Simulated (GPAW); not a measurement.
# Near-edge structure at the Mg K edge of NaMgF3 (Pm-3m)

What does one-electron theory with a core hole give for the Mg K edge of NaMgF3 (Pm-3m)?

Program: GPAW 26.7.0. Level of theory: X-ray absorption from dipole matrix elements to empty bands, plane-wave PAW LDA. Results are calculated unless marked as measured.

**1. Set-up**

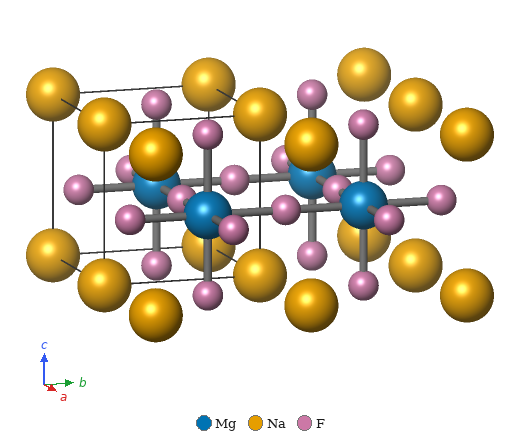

Start, viewed slightly off an axis; magnesium blue, sodium orange, fluorine pink. 2×2×1 cells are drawn. Some periodic images of atoms are drawn too.

As a file:

```cif
data_structure
_symmetry_space_group_name_H-M 'P 1'
_symmetry_Int_Tables_number 1
_cell_length_a 3.9508
_cell_length_b 3.9508
_cell_length_c 3.9508
_cell_angle_alpha 90.000
_cell_angle_beta 90.000
_cell_angle_gamma 90.000
_cell_volume 61.67
loop_
_atom_site_label
_atom_site_type_symbol
_atom_site_fract_x
_atom_site_fract_y
_atom_site_fract_z
_atom_site_occupancy
Mg1 Mg 0.50000 0.50000 0.50000 1
Na2 Na 0.00000 0.00000 0.00000 1
F3 F 0.00000 0.50000 0.50000 1
F4 F 0.50000 0.00000 0.50000 1
F5 F 0.50000 0.50000 0.00000 1
```

**2. The field without a hole**

A plain self-consistent run shows whether there is a gap, which decides the set-up of the core-hole run.

scf.py reads:

```python
import numpy as np
from ase import Atoms
from ase.parallel import parprint, paropen
from gpaw import GPAW, PW, FermiDirac, Mixer, MixerDif, setup_paths
from gpaw.test import gen
setup_paths.insert(0, '.')
gen('Mg', name='nch1s', xcname='LDA', corehole=(1, 0, 0), write_xml=True)
from gpaw.mpi import world
world.barrier()

atoms = Atoms('MgNaF3',
    cell=[[3.950839, 0, 0],
     [0, 3.950839, 0],
     [0, 0, 3.950839]],
    scaled_positions=[[0.5, 0.5, 0.5],
     [0, 0, 0],
     [0, 0.5, 0.5],
     [0.5, 0, 0.5],
     [0.5, 0.5, 0]],
    pbc=True)
atoms.calc = calc = GPAW(legacy_gpaw=True, mode=PW(500, force_complex_dtype=True), xc='LDA', setups={0: 'nch1s'},
    kpts={'size': (6, 6, 6), 'gamma': True}, occupations=FermiDirac(0.05),
    charge=0, mixer=Mixer(0.1, 5, 50), maxiter=150,
    convergence={'density': 0.0001, 'eigenstates': 1e-6}, txt='scf.txt')
energy = atoms.get_potential_energy() + calc.get_reference_energy()
ef = calc.get_fermi_level()
out = dict(energy=energy, fermi=ef, forces=atoms.get_forces().tolist())
parprint(f'all-electron energy {energy:.4f} eV, Fermi level {ef:.4f} eV')
ev = np.array([[calc.get_eigenvalues(k, s) for k in range(len(calc.get_ibz_k_points()))] for s in range(calc.get_number_of_spins())])
out['homo'], out['lumo'], out['counts'] = ev[ev < ef].max(), ev[ev > ef].min(), sorted(set((ev < ef).sum((0, 2)).tolist()))
out['filled'] = (ev[:, 0] < ef).sum(1).tolist()
import json
with paropen('out.json', 'w') as f:
    json.dump(out, f)
```

Command:

```bash
> OMP_NUM_THREADS=1 mpirun -n 4 gpaw python scf.py
```

Numbers of over 12 decimals in the logs are rounded to 6 here.

What it wrote:

```text
Input parameters:
  convergence: {density: 0.0001,
                eigenstates: 1e-06}
  kpts: {gamma: True,
         size: (6, 6, 6)}
  maxiter: 150
  mixer: {backend: pulay,
          beta: 0.1,
          method: separate,
          nmaxold: 5,
          weight: 50}
  mode: {ecut: 500.0,
         force_complex_dtype: True,
         name: pw}
  occupations: {fixmagmom: False,
                name: fermi-dirac,
                width: 0.05}
  setups: {0: nch1s}

Initialize ...

[... PAW data sets ...]

Reference energy: -17922.814938  # eV

Spin-paired calculation

[... convergence settings ...]
Symmetries present (total): 48
  [... symmetry matrices ...]

216 k-points: 6 x 6 x 6 Monkhorst-Pack grid + [1/12,1/12,1/12]
20 k-points in the irreducible part of the Brillouin zone
       k-points in crystal coordinates                weights
   0:     0.00000000    0.00000000    0.00000000          1/216
   1:     0.16666667    0.00000000    0.00000000          6/216
   2:     0.16666667    0.16666667    0.00000000         12/216
   3:     0.16666667    0.16666667    0.16666667          8/216
   4:     0.33333333    0.00000000    0.00000000          6/216
   5:     0.33333333    0.16666667    0.00000000         24/216
   6:     0.33333333    0.16666667    0.16666667         24/216
   7:     0.33333333    0.33333333    0.00000000         12/216
   8:     0.33333333    0.33333333    0.16666667         24/216
   9:     0.33333333    0.33333333    0.33333333          8/216
          ...
  19:     0.50000000    0.50000000    0.50000000          1/216

Wave functions: Plane wave expansion
  Cutoff energy: 500.000 eV
  Number of coefficients (min, max): 1542, 1596
  Pulay-stress correction: 0.000000 eV/Ang^3 (de/decut=0.000000)
  Using FFTW library
  Wavefunction extrapolation:
    Improved wavefunction reuse through dual PAW basis

Occupation numbers: Fermi-Dirac:
  width: 0.0500  # eV

Eigensolver
   Davidson(niter=2)

Densities:
  Coarse grid: 21*21*21 grid
  Fine grid: 42*42*42 grid
  Total Charge: 0.000000

Density mixing:
  Method: separate
  Backend: pulay
  Linear mixing parameter: 0.1
  old densities: 5
  Width of damping distribution: 1.1
  Damping of long wavelength oscillations: 50

[... Hamiltonian set-up ...]
Number of atoms: 5
Number of atomic orbitals: 27
Number of bands in calculation: 27
Number of valence electrons: 38
Bands to converge: occupied

... initialized

Initializing position-dependent things.

Density initialized from atomic densities
Creating initial wave functions:
  27 bands from LCAO basis set

Positions:
   0 Mg     1.975420    1.975420    1.975420    ( 0.0000,  0.0000,  0.0000)
   1 Na     0.000000    0.000000    0.000000    ( 0.0000,  0.0000,  0.0000)
   2 F      0.000000    1.975420    1.975420    ( 0.0000,  0.0000,  0.0000)
   3 F      1.975420    0.000000    1.975420    ( 0.0000,  0.0000,  0.0000)
   4 F      1.975420    1.975420    0.000000    ( 0.0000,  0.0000,  0.0000)

Unit cell:
           periodic     x           y           z      points  spacing
  1. axis:    yes    3.950839    0.000000    0.000000    21     0.1881
  2. axis:    yes    0.000000    3.950839    0.000000    21     0.1881
  3. axis:    yes    0.000000    0.000000    3.950839    21     0.1881

  Lengths:   3.950839   3.950839   3.950839
  Angles:   90.000000  90.000000  90.000000

Effective grid spacing dv^(1/3) = 0.1881

iter:   1   -27.507999
iter:   2   -26.841785   -1.25  -1.23
iter:   3   -26.084028   -1.06  -1.32
iter:   4   -26.047025   -2.17  -1.55
iter:   5   -26.032462   -2.61  -1.94
iter:   6   -26.034524c  -3.18  -2.86
iter:   7   -26.030810c  -3.56  -2.59
iter:   8   -26.030964c  -4.37  -3.53
iter:   9   -26.030783c  -4.59  -3.35
iter:  10   -26.030777c  -6.74c -4.04c

Converged after 10 iterations.

Dipole moment: (-0.000000, -0.000000, -0.000000) |e|*Ang

Energy contributions relative to reference atoms: (reference = -17922.814938)

Kinetic:        +19.705293
Potential:      -19.685086
External:        +0.000000
XC:             -26.574708
Entropy (-ST):   -0.000000
Local:           +0.523725
SIC:             +0.000000
--------------------------
Free energy:    -26.030777
Extrapolated:   -26.030777

Showing only first 2 kpts
 Kpt  Band  Eigenvalues  Occupancy
  0    17     -1.67635    2.00000
  0    18     -1.67631    2.00000
  0    19      4.38866    0.00000
  0    20     11.66969    0.00000

  1    17     -1.71446    2.00000
  1    18     -1.71442    2.00000
  1    19      4.85469    0.00000
  1    20     10.80801    0.00000

Fermi level: 0.32545

Gap: 5.615 eV
Transition (v -> c):
  (s=0, k=19, n=18, [0.50, 0.50, 0.50]) -> (s=0, k=0, n=19, [0.00, 0.00, 0.00])
Direct/indirect transitions are different
Direct gap: 6.065 eV
Transition at: (s=0, k=0, n=18, [0.00, 0.00, 0.00])

Forces in eV/Ang:
  0 Mg   -0.00000    0.00000    0.00000
  1 Na    0.00000    0.00000    0.00000
  2 F     0.00000    0.00000    0.00000
  3 F    -0.00000    0.00000    0.00000
  4 F     0.00000    0.00000    0.00000
Scalar-relativistic atomic LDA calculation for Mg (Magnesium, Z=12)
Core hole in 1s state (1s occupation: 2.0)
450 radial gridpoints.
|------------------------------------------------|
|------------------------------------------------|
[... the atom generator's iteration count ...]

Energy contributions:
-------------------------
Kinetic:     +199.421891
XC:           -15.478236
Potential:   -383.390681
-------------------------
Total:       -199.447026

state      eigenvalue         ekin         rmax
-----------------------------------------------
1s^2.0 :   -46.058148    66.987568        0.085
2s^2.0 :    -2.913890     8.631240        0.548
2p^6.0 :    -1.717103     7.802539        0.477
3s^2.0 :    -0.175717     0.684522        2.514
3p^0.0 :    -0.050476     0.349037        3.500
-----------------------------------------------
(units: Bohr and Hartree)

Generating PAW setup
Kinetic energy of the core from tauc = 134.219440
Cutoffs:
rc(s)=2.060
rc(p)=2.050
rc(d)=1.960
rc(vbar)=2.000
rc(comp)=1.950
rc(nct)=2.060

Kinetic energy of the core states: 133.975135
Charge: 0.0
Core electrons: 2.0
Valence electrons: 10.0
Pseudo-core charge: 0.000000
Shape function alpha=2.630
Pseudo-electron charge 2.915379
state    eigenvalue         norm
--------------------------------
2s(2) :    -2.913890     0.147237
3s(2) :    -0.175717     1.006311
2p(6) :    -1.717103     0.101380
3p(0) :    -0.050476     0.993759
*d    :     0.000000
--------------------------------

Diagonalizing with gridspacing h=0.050

state   all-electron     PAW
-------------------------------
2s:      -2.913890    -2.914469
2p:      -1.717103    -1.717995
*d:                    0.032132
*f:                    0.068122
-------------------------------
all-electron energy -17948.8457 eV, Fermi level 0.3254 eV
```

It took 6.2 s on 4 MPI ranks of Intel Xeon Platinum 8488C (Sapphire Rapids), shared host; peak memory 0.18 GiB.

The mesh shows a gap of 5.62 eV, so the hole is first treated in a charged cell, without the excited electron.

**3. Spectrum without a core hole, Mg atom 1**

This cheap baseline ignores the attraction of the hole: it shows the absorber's empty states as they are in the ground state. The data set with a hole of occupation 0 only carries the core orbital.

The absorber has 6 F at 1.98 Å (octahedral, site symmetry m-3m).

xas.py reads:

```python
import numpy as np
from ase import Atoms
from ase.parallel import parprint, paropen
from gpaw import GPAW, PW, FermiDirac, Mixer, MixerDif, setup_paths
from gpaw.test import gen
setup_paths.insert(0, '.')
gen('Mg', name='nch1s', xcname='LDA', corehole=(1, 0, 0), write_xml=True)
from gpaw.mpi import world
world.barrier()

atoms = Atoms('MgNaF3',
    cell=[[3.950839, 0, 0],
     [0, 3.950839, 0],
     [0, 0, 3.950839]],
    scaled_positions=[[0.5, 0.5, 0.5],
     [0, 0, 0],
     [0, 0.5, 0.5],
     [0.5, 0, 0.5],
     [0.5, 0.5, 0]],
    pbc=True)
atoms.calc = calc = GPAW(legacy_gpaw=True, mode=PW(500, force_complex_dtype=True), xc='LDA', setups={0: 'nch1s'},
    kpts={'size': (6, 6, 6), 'gamma': True}, occupations=FermiDirac(0.02),
    charge=0, mixer=Mixer(0.1, 5, 50), maxiter=150,
    convergence={'density': 0.0001, 'eigenstates': 1e-6}, txt='scf.txt')
energy = atoms.get_potential_energy() + calc.get_reference_energy()
ef = calc.get_fermi_level()
out = dict(energy=energy, fermi=ef, forces=atoms.get_forces().tolist())
parprint(f'all-electron energy {energy:.4f} eV, Fermi level {ef:.4f} eV')
ev = np.array([[calc.get_eigenvalues(k, s) for k in range(len(calc.get_ibz_k_points()))] for s in range(calc.get_number_of_spins())])
out['homo'], out['lumo'], out['counts'] = ev[ev < ef].max(), ev[ev > ef].min(), sorted(set((ev < ef).sum((0, 2)).tolist()))
out['filled'] = (ev[:, 0] < ef).sum(1).tolist()

from ase.units import Ha
from gpaw.xas import dipole_matrix_elements
nb = int(calc.get_number_of_electrons() / 2) + 40
top, nb = nb, nb + 8 + nb // 12
nscf = calc.fixed_density(kpts={'size': (6, 6, 6), 'gamma': True}, nbands=nb,
    convergence={'bands': top, 'eigenstates': 5e-3}, maxiter=60, txt='nscf.txt')
cell = atoms.cell.array
ops = [cell.T @ U.T @ np.linalg.inv(cell.T) for U in nscf.wfs.kd.symmetry.op_scc]
filled = [19]  # bands filled in the ground state, by spin
E = np.arange(-25, 34, 0.1)
fwhm = np.interp(E, [4, 25], [0.9, 3.5])
Y, X, zero, highest = 0, 0, 1e9, 1e9
for spin in range(nscf.get_number_of_spins()):
    wfs = nscf.wfs
    mine = wfs.bd.get_slice()  # this rank's bands
    A = dipole_matrix_elements(wfs.setups[0])
    eps = np.zeros((wfs.kd.nibzkpts, nb))
    d = np.zeros((3, A.shape[1], wfs.kd.nibzkpts, nb), complex)
    for kpt in wfs.kpt_u:
        if kpt.s == spin and 0 in kpt.P_ani:
            eps[kpt.k, mine] = kpt.eps_n * Ha
            d[:, :, kpt.k, mine] = (kpt.weight * wfs.nspins / 2) ** 0.5 * np.inner(A, kpt.P_ani[0])
    world.sum(eps)
    world.sum(d)
    T = np.einsum('amkn,bmkn->abkn', d, d.conj()).real
    T = sum(np.einsum('ai,ijkn,bj->abkn', R, T, R) for R in ops) / len(ops)
    empty = np.ones_like(eps, bool) & (np.arange(nb) >= filled[spin])
    zero, highest = min(zero, eps[empty].min()), min(highest, eps[:, top - 1].min())
    lines = [(eps, T, empty)] if spin == 0 else lines + [(eps, T, empty)]
for eps, T, empty in lines:
    f = np.einsum('aakn->akn', T).reshape(3, -1)
    x = eps.ravel() - zero
    w = np.interp(x, E, fwhm) / 2.35482
    g = np.exp(-0.5 * ((E[:, None] - x) / w) ** 2) / (w * (2 * np.pi) ** 0.5)
    Y = Y + (f * empty.ravel()) @ g.T
    X = X + (f * ~empty.ravel()) @ g.T
out.update(E=E.round(2).tolist(), xas=Y.tolist(), xes=X.tolist(), zero=zero, valid=highest - zero, nk=len(eps), nb=nb)
for i in range(0, len(E), 10):
    parprint(f'{E[i]:7.2f}', *(f'{v:10.3e}' for v in Y[:, i]))
import json
with paropen('out.json', 'w') as f:
    json.dump(out, f)
```

Command:

```bash
> OMP_NUM_THREADS=1 mpirun -n 4 gpaw python xas.py
```

What it wrote:

```text
Input parameters:
  convergence: {density: 0.0001,
                eigenstates: 1e-06}
  kpts: {gamma: True,
         size: (6, 6, 6)}
  maxiter: 150
  mixer: {backend: pulay,
          beta: 0.1,
          method: separate,
          nmaxold: 5,
          weight: 50}
  mode: {ecut: 500.0,
         force_complex_dtype: True,
         name: pw}
  occupations: {fixmagmom: False,
                name: fermi-dirac,
[...]
*d    :     0.000000
--------------------------------

Diagonalizing with gridspacing h=0.050

state   all-electron     PAW
-------------------------------
2s:      -2.913890    -2.914469
2p:      -1.717103    -1.717995
*d:                    0.032132
*f:                    0.068122
-------------------------------
all-electron energy -17948.8457 eV, Fermi level 0.3254 eV
[...]
32.00  1.065e-05  1.065e-05  1.065e-05
  33.00  1.018e-05  1.018e-05  1.018e-05
[key lines of the parts left out:]
Converged after 10 iterations.
Dipole moment: (-0.000000, -0.000000, -0.000000) |e|*Ang
Free energy:    -26.030777
Fermi level: 0.32545
```

Wall time 10 s (4 MPI ranks); peak memory 0.22 GiB; 39 s of CPU time.

The Mg K spectrum, Mg atom 1, no core hole (energy from the lowest empty level; intensity scaled to a mean of 1 over the first 20 eV):

```tsv
E (eV)	intensity
-2.0	0.00
-0.5	0.00
1.0	0.01
2.5	0.05
4.0	0.10
5.5	0.36
7.0	0.40
8.5	0.59
10.0	1.81
11.5	1.87
13.0	1.21
14.5	1.28
16.0	1.91
17.5	2.22
19.0	1.36
20.5	0.53
22.0	0.31
23.5	0.30
25.0	0.38
26.5	0.56
28.0	0.76
29.5	0.90
31.0	1.00
```

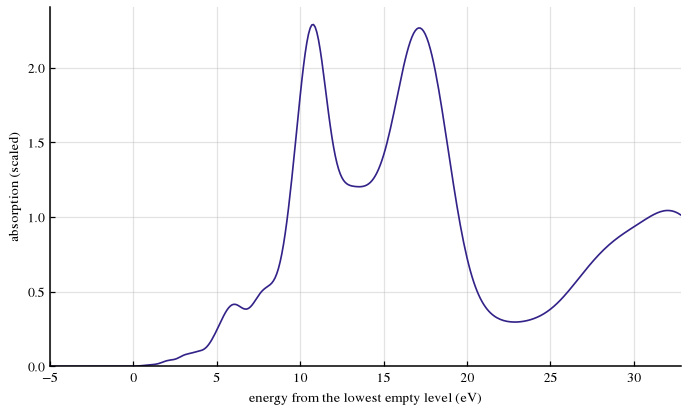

The Mg K edge, Mg atom 1, no core hole: main maxima at 10.8 and 17.1 eV.

Main maxima below 24 eV (height): 10.8 eV (2.29) and 17.1 eV (2.27). A K edge sees empty p states on the absorber.

The same matrix elements for filled bands give the Mg K emission of Mg atom 1 (ground-state approximation; energy from the lowest empty level, largest value 1):

```tsv
E (eV)	emission
-24.0	0.03
-22.5	0.00
-21.0	0.00
-19.5	0.00
-18.0	0.00
-16.5	0.00
-15.0	0.00
-13.5	0.00
-12.0	0.00
-10.5	0.00
-9.0	0.24
-7.5	0.82
-6.0	0.09
-4.5	0.00
-3.0	0.00
-1.5	0.00
0.0	0.00
1.5	0.00
3.0	0.00
```

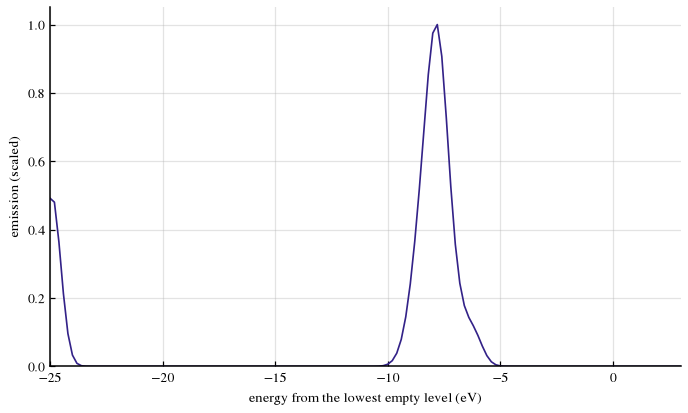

X-ray emission from the filled bands.

Emission maxima: -7.8 eV (1.00).

**4. Supercell without a hole, the energy reference**

The photon energy needs a difference of total energies, so the cell and mesh of the coming hole run are first run without a hole.

Changes to scf.py since step 2:

```diff
@@ -10,10 +10,15 @@
 
-atoms = Atoms('MgNaF3',
-    cell=[[3.950839, 0, 0],
-     [0, 3.950839, 0],
-     [0, 0, 3.950839]],
-    scaled_positions=[[0.5, 0.5, 0.5],
+atoms = Atoms('Mg2Na2F6',
+    cell=[[3.950839, 0, 3.950839],
+     [0, 3.950839, 3.950839],
+     [-3.950839, 0, 3.950839]],
+    scaled_positions=[[0.25, 0.5, 0.75],
+     [0.75, 0.5, 0.25],
      [0, 0, 0],
+     [0.5, 0, 0.5],
+     [0, 0.5, 0],
+     [0.5, 0.5, 0.5],
+     [0.5, 0, 0],
+     [0, 0, 0.5],
      [0, 0.5, 0.5],
-     [0.5, 0, 0.5],
      [0.5, 0.5, 0]],
@@ -21,3 +26,3 @@
 atoms.calc = calc = GPAW(legacy_gpaw=True, mode=PW(500, force_complex_dtype=True), xc='LDA', setups={0: 'nch1s'},
-    kpts={'size': (6, 6, 6), 'gamma': True}, occupations=FermiDirac(0.05),
+    kpts={'size': (5, 5, 5), 'gamma': True}, occupations=FermiDirac(0.02),
     charge=0, mixer=Mixer(0.1, 5, 50), maxiter=150,
```

Command:

```bash
> OMP_NUM_THREADS=1 mpirun -n 4 gpaw python scf.py
```

What it wrote:

```text
Input parameters:
  convergence: {density: 0.0001,
                eigenstates: 1e-06}
  kpts: {gamma: True,
         size: (5, 5, 5)}
  maxiter: 150
  mixer: {backend: pulay,
          beta: 0.1,
          method: separate,
          nmaxold: 5,
          weight: 50}
  mode: {ecut: 500.0,
         force_complex_dtype: True,
         name: pw}
  occupations: {fixmagmom: False,
                name: fermi-dirac,
[...]
2s(2) :    -2.913890     0.147237
3s(2) :    -0.175717     1.006311
2p(6) :    -1.717103     0.101380
3p(0) :    -0.050476     0.993759
*d    :     0.000000
--------------------------------

Diagonalizing with gridspacing h=0.050

state   all-electron     PAW
-------------------------------
2s:      -2.913890    -2.914469
2p:      -1.717103    -1.717995
*d:                    0.032132
*f:                    0.068122
-------------------------------
all-electron energy -35897.6891 eV, Fermi level 0.3256 eV
[key lines of the parts left out:]
Converged after 11 iterations.
Dipole moment: (-0.000000, -0.000000, -0.000000) |e|*Ang
Free energy:    -52.059219
Fermi level: 0.32559
```

Elapsed: 12 s, on 4 MPI ranks; peak memory 0.22 GiB.

Reference energy: -35897.689 eV with the cores included.

(Continued in part 2 of 3.)

[Banner, clock and machine lines of the logs are left out without a mark of their own.]

[Logs are printed without paths, hosts, clocks, repeated set-up lines and the standing remarks that a program may print on its own settings, such as how far it seeks lower states.]

[Hosts, paths, dates, database ids (printed as entryN), source tags and the programs' standing remarks are cut or masked in the printed files.]

[Lists of maxima count a maximum above −3 eV only where it reaches 4 % of the highest in the window and stands out from its surroundings by 2 % of it (1.5 % where it reaches 55 %); shoulders and weaker maxima are passed over, and of the rest the first, up to two pre-edge ones and the few strongest are named.]
